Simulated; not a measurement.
# Calibrating r2SCAN-D4/def2-TZVPP on molecular compounds of S

The atomisation energy (no zero-point term) in kJ/mol of 8 molecular compounds of S: x at r2SCAN-D4/def2-TZVPP, y at CCSD(T)/CBS estimate. Shapes, held fixed at every level: PBE0-D4/def2-TZVP. Flexible molecules stand in one conformer, not always the lowest. Programs: an electronic-structure code.

| molecule | x (kJ/mol) | y (kJ/mol) |
| --- | --- | --- |
| Si(OH)3(SH) | 3509 | 3527 |
| C2F6S (bis(trifluoromethyl) sulfide) | 3570 | ? |
| Si2SF6 (SMILES F[Si](F)(F)S[Si](F)(F)F) | 4189 | 4201 |
| CH2BF3O2S (SMILES OB(O)SC(F)(F)F) | 4230 | 4176 |
| C4H8S (ethyl vinyl sulfide) | 5091 | 5067 |
| C2H7BO2S (SMILES CCSB(O)O) | 5288 | 5259 |
| C5H12S (ethyl isopropyl sulfide) | 6934 | 6919 |
| C5H12S (tert-butyl methyl sulfide) | 6943 | 6929 |

Q: Fit y = c + s·x to the known rows and predict y for C2F6S.

A: 
1. Means of the 7 rows: x = 5169.14, y = 5154.0.
2. Σ(Δx)² = 10880267, Σ(Δx·Δy) = 10836458, so the slope is 10836458/10880267 = 0.99597.
3. Intercept: 5154.0 − (0.99597) × 5169.14 = 5.7. The largest residual of the fit is 43.
4. C2F6S: 5.7 + 0.99597 × 3570 = 3561 kJ/mol.

CCSD(T)/CBS estimate gives 3507 kJ/mol, so the prediction is off by +54 kJ/mol, more than the largest residual. Uncorrected, r2SCAN-D4/def2-TZVPP misses C2F6S by +63 kJ/mol, and the other rows by 24 on average. The line removes about 15 % of this miss. Left out in turn, the other rows are missed by 26 kJ/mol on average, worse than no correction. The CBS estimate extrapolates MP2 from def2-TZVPP and def2-QZVPP and adds CCSD(T) − MP2 in the triple-zeta set, cores frozen.

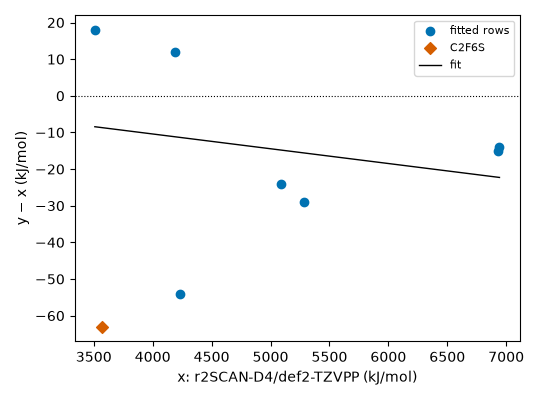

The correction y − x against x, with the fitted line and the withheld molecule.

Time and hardware: 24 timed runs behind this (inputs of 9 to 18 atoms) needed 3.3 s to 3.1 min of wall time each (median 11 s), on 2 to 4 threads of AMD EPYC 7R13 (where recorded), plus one NVIDIA H100 GPU for 18 of the runs. Some hosts and some GPUs were shared, and the program was a development build.
